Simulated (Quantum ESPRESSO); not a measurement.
Workfunction calculation, with input and output: CrB$_{4}$

The run: workfunction calculation of CrB$_{4}$ (5 atoms in the cell). Method and program: Kohn-Sham DFT of a periodic cell, PBE, PseudoDojo 0.4.1 SR PBE standard (Quantum ESPRESSO 7.5).

The run did not end well.

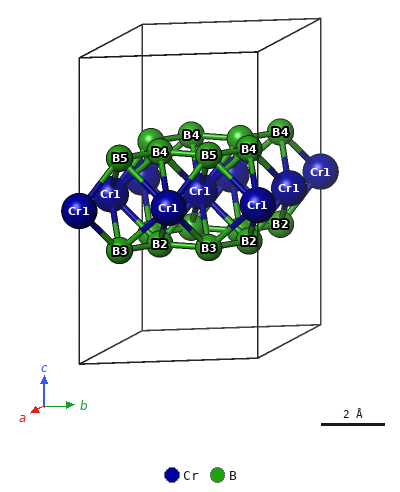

*The structure as given in the input (ball-and-stick view of the 2 × 2 repeat of the cell, with the vacuum cut short, seen slightly off an axis; atoms are numbered from 1 in the order of the input).*

Near neighbours in the crystal (not all of them lie inside the picture): Cr has 12 B at 2.25 Å; B has 3 B at 1.67 Å and 3 Cr at 2.25 Å.

The input:
```
&CONTROL
  calculation = 'scf'
  prefix = 'pwscf'
  outdir = './tmp'
  pseudo_dir = './pseudo'
  tprnfor = .true.
  disk_io = 'low'
/
&SYSTEM
  ibrav = 0
  nat = 5
  ntyp = 2
  ecutwfc = 94
  nbnd = 23
  occupations = 'smearing'
  smearing = 'fd'
  degauss = 0.00367493
  nspin = 2
  starting_magnetization(1) = 0.2143
  starting_magnetization(2) = 0
/
&ELECTRONS
  conv_thr = 5d-09
  electron_maxstep = 150
  mixing_beta = 0.3
  mixing_mode = 'local-TF'
/
ATOMIC_SPECIES
Cr    51.9961 Cr.upf
B     10.8100 B.upf
CELL_PARAMETERS angstrom
   2.9001700000    0.0000000000    0.0000000000
  -1.4500900000    2.5116200000    0.0000000000
   0.0000000000    0.0000000000   30.0898400000
ATOMIC_POSITIONS crystal
Cr     0.0000000000    0.0000000000    0.2991000000
B      0.3333300000    0.6666700000    0.2489800000
B      0.6666700000    0.3333300000    0.2489800000
B      0.3333300000    0.6666700000    0.3492200000
B      0.6666700000    0.3333300000    0.3492200000
K_POINTS automatic
11 11 1 0 0 0
```

Launch command:
```bash
OMP_NUM_THREADS=1 pw.x -in pw.in > pw.out
```

What the program printed:
```
This program is part of the open-source Quantum ESPRESSO suite
     for quantum simulation of materials; please cite
         "P. Giannozzi et al., J. Phys.:Condens. Matter 21 395502 (2009);
         "P. Giannozzi et al., J. Phys.:Condens. Matter 29 465901 (2017);
         "P. Giannozzi et al., J. Chem. Phys. 152 154105 (2020);
          URL
     in publications or presentations arising from this work. More details at

     Message from routine setup:
     using ibrav=0 with symmetry is DISCOURAGED, use correct ibrav instead

     G-vector sticks info
     --------------------
     sticks:   dense  smooth     PW     G-vecs:    dense   smooth      PW
     Sum         769     769    241               181947   181947   31071

     Using Slab Decomposition

     bravais-lattice index     =            0
     lattice parameter (alat)  =       5.4805  a.u.
     unit-cell volume          =    1479.0875 (a.u.)^3
     number of atoms/cell      =            5
     number of atomic types    =            2
     number of electrons       =        26.00
     number of Kohn-Sham states=           23
     kinetic-energy cutoff     =      94.0000  Ry
     charge density cutoff     =     376.0000  Ry
     scf convergence threshold =      5.0E-09
     mixing beta               =       0.3000
     number of iterations used =            8  local-TF  mixing
     Exchange-correlation= PBE
                           (   1   4   3   4   0   0   0)

     celldm(1)=   5.480527  celldm(2)=   0.000000  celldm(3)=   0.000000
     celldm(4)=   0.000000  celldm(5)=   0.000000  celldm(6)=   0.000000

     crystal axes: (cart. coord. in units of alat)
               a(1) = (   1.000000   0.000000   0.000000 )
               a(2) = (  -0.500002   0.866025   0.000000 )
               a(3) = (   0.000000   0.000000  10.375199 )

     reciprocal axes: (cart. coord. in units 2 pi/alat)
               b(1) = (  1.000000  0.577352 -0.000000 )
               b(2) = (  0.000000  1.154701  0.000000 )
               b(3) = (  0.000000 -0.000000  0.096384 )

     PseudoPot. # 1 for Cr read from file:
     Cr.upf
     Pseudo is Norm-conserving + core correction, Zval = 14.0
     Generated using ONCVPSP code by D. R. Hamann
     Using radial grid of 1638 points,  6 beta functions with:
                l(1) =   0
                l(2) =   0
                l(3) =   1
                l(4) =   1
                l(5) =   2
                l(6) =   2

     PseudoPot. # 2 for B  read from file:
     B.upf
     Pseudo is Norm-conserving + core correction, Zval =  3.0
     Generated using ONCVPSP code by D. R. Hamann
     Using radial grid of 1534 points,  4 beta functions with:
                l(1) =   0
                l(2) =   0
                l(3) =   1
                l(4) =   1

     atomic species   valence    mass     pseudopotential
     Cr               14.00    51.99610     Cr( 1.00)
     B                 3.00    10.81000     B ( 1.00)

     Starting magnetic structure
     atomic species   magnetization
     Cr              0.214
     B               0.000

      2 Sym. Ops. (no inversion) found

   Cartesian axes

     site n.     atom                  positions (alat units)
         1        Cr     tau(   1) = (   0.0000000   0.0000000   3.1032219  )
         2        B      tau(   2) = (  -0.0000061   0.5773530   2.5832170  )
         3        B      tau(   3) = (   0.5000044   0.2886721   2.5832170  )
         4        B      tau(   4) = (  -0.0000061   0.5773530   3.6232269  )
         5        B      tau(   5) = (   0.5000044   0.2886721   3.6232269  )

     number of k points=    61  Fermi-Dirac smearing, width (Ry)=  0.0037
                       cart. coord. in units 2pi/alat
        k(    1) = (   0.0000000   0.0000000   0.0000000), wk =   0.0082645
        k(    2) = (   0.0000000   0.1049728   0.0000000), wk =   0.0165289
        k(    3) = (   0.0000000   0.2099456   0.0000000), wk =   0.0165289
        k(    4) = (   0.0000000   0.3149184   0.0000000), wk =   0.0165289
        k(    5) = (   0.0000000   0.4198913   0.0000000), wk =   0.0165289
        k(    6) = (   0.0000000   0.5248641   0.0000000), wk =   0.0165289
        k(    7) = (   0.0909091   0.0524866   0.0000000), wk =   0.0165289
        k(    8) = (   0.0909091   0.1574594   0.0000000), wk =   0.0165289
        k(    9) = (   0.0909091   0.2624322   0.0000000), wk =   0.0165289
        k(   10) = (   0.0909091   0.3674050   0.0000000), wk =   0.0165289
        k(   11) = (   0.0909091   0.4723778   0.0000000), wk =   0.0165289
        k(   12) = (   0.0909091   0.5773507   0.0000000), wk =   0.0165289
        k(   13) = (   0.0909091  -0.4723775   0.0000000), wk =   0.0165289
        k(   14) = (   0.0909091  -0.3674047   0.0000000), wk =   0.0165289
        k(   15) = (   0.0909091  -0.2624319   0.0000000), wk =   0.0165289
        k(   16) = (   0.0909091  -0.1574590   0.0000000), wk =   0.0165289
        k(   17) = (   0.0909091  -0.0524862   0.0000000), wk =   0.0165289
        k(   18) = (   0.1818182   0.1049732   0.0000000), wk =   0.0165289
        k(   19) = (   0.1818182   0.2099460   0.0000000), wk =   0.0165289
        k(   20) = (   0.1818182   0.3149188   0.0000000), wk =   0.0165289
        k(   21) = (   0.1818182   0.4198916   0.0000000), wk =   0.0165289
        k(   22) = (   0.1818182   0.5248644   0.0000000), wk =   0.0165289
        k(   23) = (   0.1818182   0.6298372   0.0000000), wk =   0.0165289
        k(   24) = (   0.1818182  -0.4198909   0.0000000), wk =   0.0165289
        k(   25) = (   0.1818182  -0.3149181   0.0000000), wk =   0.0165289
        k(   26) = (   0.1818182  -0.2099453   0.0000000), wk =   0.0165289
        k(   27) = (   0.1818182  -0.1049725   0.0000000), wk =   0.0165289
        k(   28) = (   0.1818182   0.0000004   0.0000000), wk =   0.0165289
        k(   29) = (   0.2727273   0.1574598   0.0000000), wk =   0.0165289
        k(   30) = (   0.2727273   0.2624326   0.0000000), wk =   0.0165289
        k(   31) = (   0.2727273   0.3674054   0.0000000), wk =   0.0165289
        k(   32) = (   0.2727273   0.4723782   0.0000000), wk =   0.0165289
        k(   33) = (   0.2727273   0.5773510   0.0000000), wk =   0.0165289
        k(   34) = (   0.2727273   0.6823238   0.0000000), wk =   0.0165289
        k(   35) = (   0.2727273  -0.3674043   0.0000000), wk =   0.0165289
        k(   36) = (   0.2727273  -0.2624315   0.0000000), wk =   0.0165289
        k(   37) = (   0.2727273  -0.1574587   0.0000000), wk =   0.0165289
        k(   38) = (   0.2727273  -0.0524859   0.0000000), wk =   0.0165289
        k(   39) = (   0.2727273   0.0524869   0.0000000), wk =   0.0165289
        k(   40) = (   0.3636364   0.2099464   0.0000000), wk =   0.0165289
        k(   41) = (   0.3636364   0.3149192   0.0000000), wk =   0.0165289
        k(   42) = (   0.3636364   0.4198920   0.0000000), wk =   0.0165289
        k(   43) = (   0.3636364   0.5248648   0.0000000), wk =   0.0165289
        k(   44) = (   0.3636364   0.6298376   0.0000000), wk =   0.0165289
        k(   45) = (   0.3636364   0.7348104   0.0000000), wk =   0.0165289
        k(   46) = (   0.3636364  -0.3149177   0.0000000), wk =   0.0165289
        k(   47) = (   0.3636364  -0.2099449   0.0000000), wk =   0.0165289
        k(   48) = (   0.3636364  -0.1049721   0.0000000), wk =   0.0165289
        k(   49) = (   0.3636364   0.0000007   0.0000000), wk =   0.0165289
        k(   50) = (   0.3636364   0.1049735   0.0000000), wk =   0.0165289
        k(   51) = (   0.4545455   0.2624329   0.0000000), wk =   0.0165289
        k(   52) = (   0.4545455   0.3674058   0.0000000), wk =   0.0165289
        k(   53) = (   0.4545455   0.4723786   0.0000000), wk =   0.0165289
        k(   54) = (   0.4545455   0.5773514   0.0000000), wk =   0.0165289
        k(   55) = (   0.4545455   0.6823242   0.0000000), wk =   0.0165289
        k(   56) = (   0.4545455   0.7872970   0.0000000), wk =   0.0165289
        k(   57) = (   0.4545455  -0.2624311   0.0000000), wk =   0.0165289
        k(   58) = (   0.4545455  -0.1574583   0.0000000), wk =   0.0165289
        k(   59) = (   0.4545455  -0.0524855   0.0000000), wk =   0.0165289
        k(   60) = (   0.4545455   0.0524873   0.0000000), wk =   0.0165289
        k(   61) = (   0.4545455   0.1574601   0.0000000), wk =   0.0165289

     Dense  grid:   181947 G-vectors     FFT dimensions: (  36,  36, 360)

     Generating pointlists ...
     new r_m :   0.3205 (alat units)  1.7566 (a.u.) for type    1
     new r_m :   0.2382 (alat units)  1.3052 (a.u.) for type    2

     Initial potential from superposition of free atoms

     starting charge      25.9976, renormalised to      26.0000

     negative rho (up, down):  1.466E-05 1.238E-05
     Starting wfcs are   26 randomized atomic wfcs

     Self-consistent Calculation

     iteration #  1     ecut=    94.00 Ry     beta= 0.30
     Davidson diagonalization with overlap
     ethr =  1.00E-02,  avg # of iterations =  5.5

     negative rho (up, down):  1.082E-04 1.082E-04

     total energy              =    -201.46408677 Ry
     estimated scf accuracy    <       4.75997231 Ry

     total magnetization       =     0.50 Bohr mag/cell
     absolute magnetization    =     0.76 Bohr mag/cell

     iteration #  2     ecut=    94.00 Ry     beta= 0.30
     Davidson diagonalization with overlap
     ethr =  1.00E-02,  avg # of iterations =  1.0

     negative rho (up, down):  1.636E-04 1.645E-04

     total energy              =    -201.26631156 Ry
     estimated scf accuracy    <       1.18663125 Ry

     total magnetization       =     0.62 Bohr mag/cell
     absolute magnetization    =     1.11 Bohr mag/cell

     iteration #  3     ecut=    94.00 Ry     beta= 0.30
     Davidson diagonalization with overlap
     ethr =  4.56E-03,  avg # of iterations =  2.2

     negative rho (up, down):  1.140E-04 1.155E-04

     total energy              =    -201.70534192 Ry
     estimated scf accuracy    <       1.28503687 Ry

     total magnetization       =     1.32 Bohr mag/cell
     absolute magnetization    =     1.63 Bohr mag/cell

     iteration #  4     ecut=    94.00 Ry     beta= 0.30
     Davidson diagonalization with overlap
     ethr =  4.56E-03,  avg # of iterations =  1.5

     negative rho (up, down):  1.365E-04 1.370E-04

     total energy              =    -201.34585996 Ry
     estimated scf accuracy    <       5.93835131 Ry

     total magnetization       =     1.18 Bohr mag/cell
     absolute magnetization    =     1.28 Bohr mag/cell

     iteration #  5     ecut=    94.00 Ry     beta= 0.30
     Davidson diagonalization with overlap
     ethr =  4.56E-03,  avg # of iterations =  1.2

     negative rho (up, down):  6.482E-05 6.550E-05

     total energy              =    -201.46883953 Ry
     estimated scf accuracy    <       0.65066973 Ry

     total magnetization       =     1.21 Bohr mag/cell
     absolute magnetization    =     1.65 Bohr mag/cell

     iteration #  6     ecut=    94.00 Ry     beta= 0.30
     Davidson diagonalization with overlap
     ethr =  2.50E-03,  avg # of iterations =  3.1

     negative rho (up, down):  1.293E-05 1.324E-05

     total energy              =    -201.45950911 Ry
     estimated scf accuracy    <       0.34144944 Ry

     total magnetization       =     1.23 Bohr mag/cell
     absolute magnetization    =     1.76 Bohr mag/cell

     iteration #  7     ecut=    94.00 Ry     beta= 0.30
     Davidson diagonalization with overlap
     ethr =  1.31E-03,  avg # of iterations =  2.4

     total energy              =    -201.43139724 Ry
     estimated scf accuracy    <       0.13693308 Ry

     total magnetization       =     1.07 Bohr mag/cell
     absolute magnetization    =     1.66 Bohr mag/cell

     iteration #  8     ecut=    94.00 Ry     beta= 0.30
     Davidson diagonalization with overlap
     ethr =  5.27E-04,  avg # of iterations =  3.0

     total energy              =    -201.46355923 Ry
     estimated scf accuracy    <       0.12401406 Ry

     total magnetization       =     0.62 Bohr mag/cell
     absolute magnetization    =     1.19 Bohr mag/cell

     iteration #  9     ecut=    94.00 Ry     beta= 0.30
     Davidson diagonalization with overlap
     ethr =  4.77E-04,  avg # of iterations =  1.3

     negative rho (up, down):  2.078E-05 5.543E-05

     total energy              =    -201.45321670 Ry
     estimated scf accuracy    <       0.04472235 Ry

     total magnetization       =     0.52 Bohr mag/cell
     absolute magnetization    =     1.01 Bohr mag/cell

     iteration # 10     ecut=    94.00 Ry     beta= 0.30
     Davidson diagonalization with overlap
     c_bands:  2 eigenvalues not converged
     c_bands:  1 eigenvalues not converged
     ethr =  1.72E-04,  avg # of iterations =  4.5

     negative rho (up, down):  3.145E-04 4.203E-04

     total energy              =    -201.47716339 Ry
     estimated scf accuracy    <       0.01007433 Ry

     total magnetization       =     0.02 Bohr mag/cell
     absolute magnetization    =     0.15 Bohr mag/cell

     iteration # 11     ecut=    94.00 Ry     beta= 0.30
     Davidson diagonalization with overlap
```

Outcome:

- outcome: stopped at the time limit
- hardware: 1 thread of Arm Neoverse V2, 24 GiB of memory available, shared host
- wall time: 14 min
- peak memory: 1.3 GiB

Diagnosis:

The run was cut off by its time limit, so the output is incomplete. Notes on the run: negative rho.
